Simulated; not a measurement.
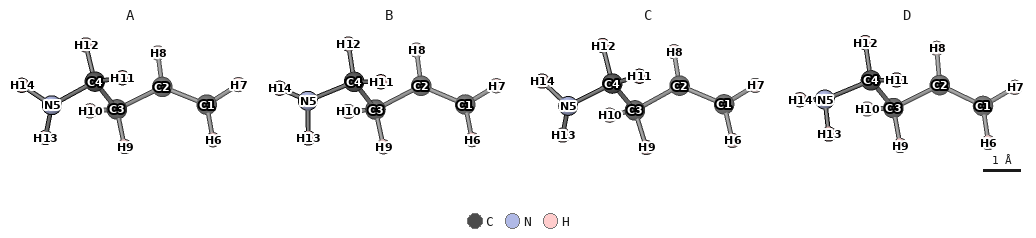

4 geometries from one relaxation of C₄H₉N, in shuffled order. The picture is a ball-and-stick view, seen at a tilt.

The run was meant to prepare an end point of a later path (torsion) calculation, from a guessed geometry; whether the relaxed structure still is that end point isn't judged here.

These are results of an electronic-structure code, RHF/def2-mTZVP, not measurements. Settings: no spin polarisation; force threshold 0.015 eV/Å; at most 40 steps.

> Order the frames from highest to lowest energy.

C, A, B, D. They are steps 0, 3, 7, 14, at +12.1 kcal/mol, +3.38 kcal/mol, +1.43 kcal/mol relative to the last. Over 14 geometry steps the energy falls by 12.1 kcal/mol. The largest force component goes from 3.4 to 0.0077 eV/Å. The atom that moves furthest after the best rigid fit is H13 (0.82 Å). Largest moves by element: H 0.82 Å, N 0.19 Å, C 0.11 Å. Near-neighbour distances that change, for instance: C4–H12 1.143 → 1.084 Å, C3–H9 1.135 → 1.085 Å, C3–H10 1.048 → 1.088 Å, C2–H8 1.041 → 1.078 Å. Among the angles between lasting bonds that change: N5–C4–H11 115.3° → 108.2°, C4–N5–H14 104.3° → 110.8°, C3–C4–H12 104.8° → 109.5°. Among other motions, groups turn about C4–N5 by about 60°.

Limits of the set-up: Hartree-Fock leaves out electron correlation.

Timing: the run behind this (14 atoms in its input) needed 26 s of wall time on 2 threads of AMD EPYC 7B13 (Zen 3), with a peak memory of 0.26 GiB. Command: `dft run input.yaml --threads 2 --pin off --max-ram 3072MiB --backend cpu --events-out ev --progress --plain --runs-dir out`. The host was shared with other jobs. The program was a development build.
